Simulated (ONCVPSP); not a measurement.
**Pseudopotential generation for antimony: ONCV, PBEsol**

Task: generate the file, and judge it by its errors in other configurations, its logarithmic derivatives, its ghosts and its cutoff.

Program: ONCVPSP 4.0.1.1 (patched build). Reference atom: PBEsol, scalar-relativistic, spherical and spin-unpolarised. All values are calculated.

**1. The atom and the settings**

The settings as typed:

| Item | Value |
| --- | --- |
| element | antimony (Sb, Z = 51) |
| type | optimised norm-conserving Vanderbilt (ONCV) |
| frozen core | [Ar] 3d10 |
| valence charge | 23 |
| reference configuration | 4s2 4p6 4d10 5s1.75 5p3.25 |
| partial waves | 4s+5s: rc 1.15 bohr, ncon 4, nbas 7, qcut 12.4 1/bohr, 2 projectors; 4p+5p: rc 1.10 bohr, ncon 3, nbas 6, qcut 11.1 1/bohr, 2 projectors; 4d: rc 1.00 bohr, ncon 4, nbas 7, qcut 8.4 1/bohr, 2 projectors, debl 2.3 Ha |
| local potential | polynomial inside 0.70 bohr (lpopt 5, dvloc0 6 Ha) |
| core correction | not asked for |

The nodes and maxima of the atom's own shells, from an earlier all-electron run, set the scale for the radii.

All-electron outer shells of the reference configuration (PBEsol, scalar-relativistic, ld1.x):

```tsv
shell	level (eV)	outermost node (bohr)	outermost maximum (bohr)
3p	-750.43	0.13	0.29
3d	-516.20	–	0.24
4s	-148.99	0.39	0.73
4p	-102.00	0.39	0.76
4d	-33.81	0.38	0.84
5s	-13.08	0.95	1.88
5p	-4.99	1.04	2.32
```

**2. Generating the potential**

File Sb.dat:

```
# ATOM AND REFERENCE CONFIGURATION
# atsym  z   nc   nv     iexc    psfile
  Sb 51.00    6    5  -116133      upf
#
#   n    l    f
    1    0    2.00
    2    0    2.00
    2    1    6.00
    3    0    2.00
    3    1    6.00
    3    2   10.00
    4    0    2.00
    4    1    6.00
    4    2   10.00
    5    0    1.75
    5    1    3.25
#
# PSEUDOPOTENTIAL AND OPTIMIZATION
# lmax
    2
#
#   l,   rc,      ep,       ncon, nbas, qcut
    0    1.15    0.00    4    7   12.40
    1    1.10    0.00    3    6   11.10
    2    1.00    0.00    4    7    8.40
#
# LOCAL POTENTIAL
# lloc, lpopt,  rc(5),   dvloc0
    4    5    0.70    6.00
#
# VANDERBILT-KLEINMAN-BYLANDER PROJECTORs
# l, nproj, debl
    0    2    3.60
    1    2    1.40
    2    2    2.30
#
# MODEL CORE CHARGE
# icmod, fcfact, rcfact
    0    0.00    0.00
#
# LOG DERIVATIVE ANALYSIS
# epsh1, epsh2, depsh
   -7.00    5.00    0.04
#
# OUTPUT GRID
# rlmax, drl
    6.00    0.01
#
# TEST CONFIGURATIONS
# ncnf
    4
# nvcnf
#   n    l    f
    5
    4    0    2.00
    4    1    6.00
    4    2   10.00
    5    0    2.00
    5    1    3.00
#
    5
    4    0    2.00
    4    1    6.00
    4    2   10.00
    5    0    2.00
    5    1    2.00
#
    5
    4    0    2.00
    4    1    6.00
    4    2   10.00
    5    0    2.00
    5    1    1.00
#
    5
    4    0    2.00
    4    1    6.00
    4    2   10.00
    5    0    1.00
    5    1    0.00
#
```

The run is started by

```
oncvpsp.x < Sb.dat > Sb.out
```

Output in Sb.out (without the consistency checks and plot data):

```text
ONCVPSP  (Optimized Norm-Conservinng Vanderbilt PSeudopotential)
scalar-relativistic version 4.0.1.1, modified

#   n    l    f        energy (Ha)
    1    0    2.00    -1.1131565E+03
    2    0    2.00    -1.6941050E+02
    2    1    6.00    -1.5211379E+02
    3    0    2.00    -3.3215230E+01
    3    1    6.00    -2.7577896E+01
    3    2   10.00    -1.8969884E+01
    4    0    2.00    -5.4754067E+00
    4    1    6.00    -3.7484890E+00
    4    2   10.00    -1.2423965E+00
    5    0    1.75    -4.8076196E-01
    5    1    3.25    -1.8352678E-01

Reference configufation results
  iterations    25
  all-electron total energy (Ha)   -6.47855416D+03

Begin loop to  construct optimized pseudo wave functions
and semi-local pseudopoentials for all angular momenta

Calculating optimized projector #   1

 for l=   0

    Fraction of norm inside rc  0.905884
    Optimizing pswf for qcut=  12.40 a_B^-1,  ecut=  76.89 Ha
    Residual kinetic energy error=  4.93D-07 Ha

    Energy error per electron        Cutoff
         Ha          eV             Ha
         0.01000     0.27211       41.68
         0.00100     0.02721       51.58
         0.00010     0.00272       59.70
         0.00001     0.00027       66.58

Calculating optimized projector #   2

 for l=   0

    Fraction of norm inside rc  0.057583
    Optimizing pswf for qcut=  12.40 a_B^-1,  ecut=  76.89 Ha
    Residual kinetic energy error=  1.71D-07 Ha

    Energy error per electron        Cutoff
         Ha          eV             Ha
         0.01000     0.27211       36.27
         0.00100     0.02721       48.22
         0.00010     0.00272       57.85
         0.00001     0.00027       65.98

Calculating optimized projector #   1

 for l=   1

    Fraction of norm inside rc  0.810754
    Optimizing pswf for qcut=  11.11 a_B^-1,  ecut=  61.68 Ha
    Residual kinetic energy error=  1.79D-05 Ha

    Energy error per electron        Cutoff
         Ha          eV             Ha
         0.01000     0.27211       32.42
         0.00100     0.02721       46.28
         0.00010     0.00272       54.93
         0.00001     0.00027       97.42

Calculating optimized projector #   2

 for l=   1

    Fraction of norm inside rc  0.032615
    Optimizing pswf for qcut=  11.11 a_B^-1,  ecut=  61.68 Ha
    Residual kinetic energy error=  4.56D-06 Ha

    Energy error per electron        Cutoff
         Ha          eV             Ha
         0.01000     0.27211       15.47
         0.00100     0.02721       37.26
         0.00010     0.00272       50.19
         0.00001     0.00027       58.78

   Wellstate for l =  2  n =  5
     eigenvalue =   1.0576
     asymptotic potential =   1.5576
     half-point radius =  2.5340

Calculating optimized projector #   1

 for l=   2

    Fraction of norm inside rc  0.530246
    Optimizing pswf for qcut=   8.41 a_B^-1,  ecut=  35.39 Ha
    Residual kinetic energy error=  1.51D-02 Ha

    Energy error per electron        Cutoff
         Ha          eV             Ha
         0.01000     0.27211       37.59
         0.00100     0.02721      124.07
         0.00010     0.00272      166.54
         0.00001     0.00027      190.50

Calculating optimized projector #   2

 for l=   2

    Fraction of norm inside rc  0.089067
    Optimizing pswf for qcut=   8.41 a_B^-1,  ecut=  35.39 Ha
    Residual kinetic energy error=  6.02D-03 Ha

    Energy error per electron        Cutoff
         Ha          eV             Ha
         0.01000     0.27211       33.04
         0.00100     0.02721       43.12
         0.00010     0.00272       79.98
         0.00001     0.00027      202.17

Construct Vanderbilt / Kleinmman-Bylander projectors

B matrix Hermiticity error, ll=   0
   1   2    1.0677E-03

  Orthonormal projector coefficients  2.9436E+01  3.2229E+00

B matrix Hermiticity error, ll=   1
   1   2    5.3867E-04

  Orthonormal projector coefficients  1.9363E+01  2.9276E+00

B matrix Hermiticity error, ll=   2
   1   2    4.4067E-04

  Orthonormal projector coefficients  1.1103E+01  6.1142E+00

Pseudoatom total energy -239.381052

Diagnostic tests using Vanderbilt-Kleinman-Bylander pseudopotentials
  1 or more projectors used as specified by nproj input data

   l    rcore       rmatch      e in        delta e   norm test  slope test

   0   1.1552027   1.1902772  -5.4754067  -0.0000088   1.0002885   1.0002875
   0   1.1552027   1.1902772  -0.4807620   0.0000237   1.0001016   1.0000919

   1   1.1012207   1.1346561  -3.7484890   0.0000067   1.0002609   1.0003062
   1   1.1012207   1.1346561  -0.1835268   0.0000174   1.0001463   1.0001342

   2   1.0007064   1.0310900  -1.2423965   0.0000181   1.0002041   1.0002624
   2   1.0007064   1.0310900   1.0576035   0.0000583   1.0005020   1.0005020

 Testing for bound ghosts
   n   l    E NL Schr. Eq   E Basis Diag.   E Cutoff

   1   0       -5.475415       -5.475402    142.30
   2   0       -0.480738       -0.357617    142.30

   2   1       -3.748482       -3.748468    128.06
   3   1       -0.183509        0.145554    128.06

   3   2       -1.242378       -1.235471    257.26

 Testing for highly-localized positive-energy ghosts
       l    <radius>/rc     E Basis Diag.   E Cutoff

       0        0.393706        4.650133    142.30  WARNING - GHOST(+)

Test configuration 0

   n   l     f        eae           eps        diff
   1   0  2.0000-1113.15652894
   2   0  2.0000 -169.41049815
   2   1  6.0000 -152.11378790
   3   0  2.0000  -33.21522974
   3   1  6.0000  -27.57789631
   3   2 10.0000  -18.96988430
   4   0  2.0000   -5.47540669   -5.47541549   -8.80D-06
   4   1  6.0000   -3.74848898   -3.74848230    6.68D-06
   4   2 10.0000   -1.24239650   -1.24237844    1.81D-05
   5   0  1.7500   -0.48076196   -0.48073830    2.37D-05
   5   1  3.2500   -0.18352678   -0.18350942    1.74D-05

    Total energies and differences
      AE_ref= -6.47855416D+03  AE_tst= -6.47855416D+03  dif=  0.00D+00
      PS_ref= -2.39381052D+02  PS_tst= -2.39381052D+02  dif=  1.99D-13
      PSP excitation error= -1.99D-13

Test configuration 1

   n   l     f        eae           eps        diff
   1   0  2.0000-1113.14261742
   2   0  2.0000 -169.39683979
   2   1  6.0000 -152.10016207
   3   0  2.0000  -33.20139538
   3   1  6.0000  -27.56407027
   3   2 10.0000  -18.95607847
   4   0  2.0000   -5.46164435   -5.46164987   -5.52D-06
   4   1  6.0000   -3.73480523   -3.73479494    1.03D-05
   4   2 10.0000   -1.22926478   -1.22924814    1.66D-05
   5   0  2.0000   -0.47319649   -0.47317230    2.42D-05
   5   1  3.0000   -0.17802957   -0.17801210    1.75D-05

    Total energies and differences
      AE_ref= -6.47855416D+03  AE_tst= -6.47862820D+03  dif= -7.40D-02
      PS_ref= -2.39381052D+02  PS_tst= -2.39455101D+02  dif= -7.40D-02
      PSP excitation error=  4.78D-06

Test configuration 2

   n   l     f        eae           eps        diff
   1   0  2.0000-1113.45979477
   2   0  2.0000 -169.71247864
   2   1  6.0000 -152.41598657
   3   0  2.0000  -33.51649058
   3   1  6.0000  -27.87918025
   3   2 10.0000  -19.27116163
   4   0  2.0000   -5.77575994   -5.77580379   -4.38D-05
   4   1  6.0000   -4.04882075   -4.04883427   -1.35D-05
   4   2 10.0000   -1.54230101   -1.54227422    2.68D-05
   5   0  2.0000   -0.76106179   -0.76103182    3.00D-05
   5   1  2.0000   -0.44211936   -0.44209361    2.58D-05

    Total energies and differences
      AE_ref= -6.47855416D+03  AE_tst= -6.47832155D+03  dif=  2.33D-01
      PS_ref= -2.39381052D+02  PS_tst= -2.39148394D+02  dif=  2.33D-01
      PSP excitation error= -4.91D-05

Test configuration 3

   n   l     f        eae           eps        diff
   1   0  2.0000-1113.83132742
   2   0  2.0000 -170.08090908
   2   1  6.0000 -152.78477244
   3   0  2.0000  -33.88378005
   3   1  6.0000  -28.24649626
   3   2 10.0000  -19.63843696
   4   0  2.0000   -6.14078855   -6.14091979   -1.31D-04
   4   1  6.0000   -4.41355695   -4.41363061   -7.37D-05
   4   2 10.0000   -1.90490443   -1.90486648    3.79D-05
   5   0  2.0000   -1.08434701   -1.08431836    2.87D-05
   5   1  1.0000   -0.73967346   -0.73964443    2.90D-05

    Total energies and differences
      AE_ref= -6.47855416D+03  AE_tst= -6.47773311D+03  dif=  8.21D-01
      PS_ref= -2.39381052D+02  PS_tst= -2.38559838D+02  dif=  8.21D-01
      PSP excitation error= -1.69D-04

Test configuration 4

   n   l     f        eae           eps        diff
   1   0  2.0000-1114.75316274
   2   0  2.0000 -170.99033661
   2   1  6.0000 -153.69523914
   3   0  2.0000  -34.78981715
   3   1  6.0000  -29.15257463
   3   2 10.0000  -20.54432095
   4   0  2.0000   -7.03709921   -7.03758533   -4.86D-04
   4   1  6.0000   -5.30795403   -5.30829452   -3.40D-04
   4   2 10.0000   -2.78810441   -2.78804249    6.19D-05
   5   0  1.0000   -1.82900467   -1.82902380   -1.91D-05

    Total energies and differences
      AE_ref= -6.47855416D+03  AE_tst= -6.47520553D+03  dif=  3.35D+00
      PS_ref= -2.39381052D+02  PS_tst= -2.36031727D+02  dif=  3.35D+00
      PSP excitation error= -6.91D-04
```

Wall time 5.3 s (1 thread of Neoverse-N1, shared host).

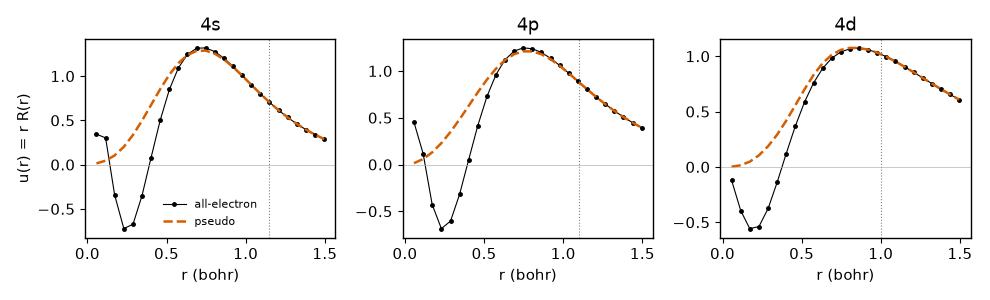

Bound waves of the atom and their pseudo partners (4s, 4p, 4d), with the matching radii dotted. The curves join 26 sampled radii, too few to resolve the innermost nodes.

**3. Transferability, from the output's test configurations**

The tests as a table, with energies relative to 4s2 4p6 4d10 5s1.75 5p3.25.

```tsv
valence configuration	charge	ΔE all-electron (eV)	error AE − PS (meV)
4s2 4p6 4d10 5s2 5p3	0	-2.015	+0.1
4s2 4p6 4d10 5s2 5p2	+1	6.330	-1.3
4s2 4p6 4d10 5s2 5p1	+2	22.342	-4.6
4s2 4p6 4d10 5s1 5p0	+4	91.121	-19
```

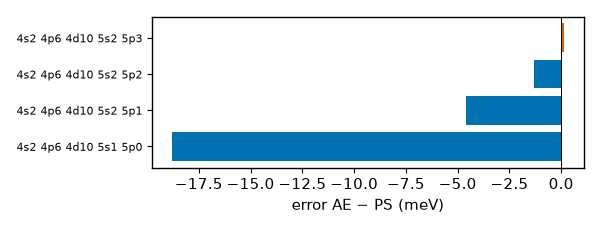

Error of the potential in each test configuration.

**4. Scattering by logarithmic derivatives**

Taken from the files of the generation run. The phase is arctan(r·R′/R) of the radial function R, unwrapped, with energies in Ha. A pole is an energy at which the radial function vanishes at the test radius. The pseudo phase is shifted by a multiple of π to meet the all-electron one at the reference energy. Levels narrower than the energy grid can be missing from the poles. The last column is the largest difference on the grid between −0.5 and +0.5 Ha.

| channel | radius (bohr) | reference (Ha) | poles AE | poles PS | window around the reference with phases within 0.05 rad (Ha) | largest difference near zero (rad) |
| --- | --- | --- | --- | --- | --- | --- |
| s | 1.17 | -0.48 | -4.01 | -4.01, 4.69 | below 4.1 | 0.000 |
| p | 1.11 | -0.18 | -1.27 | -1.27 | the whole range | 0.000 |
| d | 1.01 | -1.24 | 3.67 | 3.66 | the whole range | 0.000 |

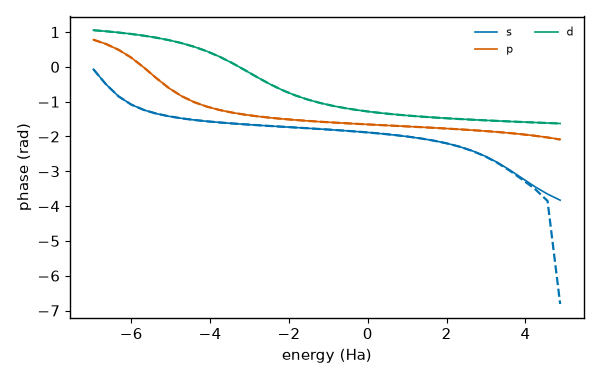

Phases by channel: all-electron solid, pseudo dashed.

**5. Convergence and ghost test**

Read off the output, the cutoffs (Ha) at which the residual kinetic energy of the hardest occupied pseudo-wave falls to 1 and 0.1 mHa per electron: 124 Ha and 167 Ha.

The program's own ghost test: no bound ghost flagged; GHOST(+) flagged for s at 126.5 eV.

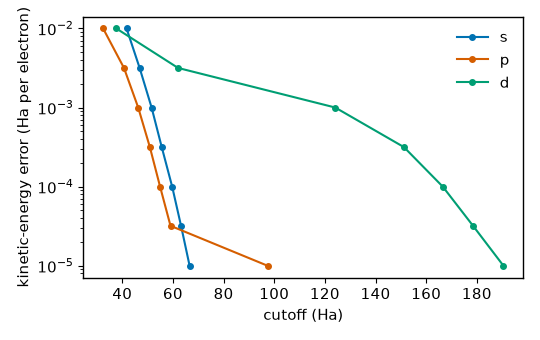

Convergence profile of the first projector's wave in each channel.

**6. Summary of results**

| quantity | value |
| --- | --- |
| cutoffs for 1 and 0.1 mHa per electron, occupied waves | 124 Ha and 167 Ha |
| bound ghosts | none found |
| GHOST(+) flags | s at 127 eV |
| largest test error (AE − PS) | -19 meV, for 4s2 4p6 4d10 5s1 5p0 |
| largest phase difference near zero energy, channels read | 0.000 rad |

What this shows: The worst unpolarised test, 4s2 4p6 4d10 5s1 5p0, is off by 19 meV on 91.1 eV; by total energies transferability rates as good. By its cutoff, 124 Ha for the looser tolerance, it is very hard. At the looser tolerance the 4d wave is the slowest; 4s needs 52 Ha. The program's ghost test flags no bound state. Near zero energy the phases of the channels with partial waves agree within 0.001 rad. The program also flags highly localised states, GHOST(+) (s).
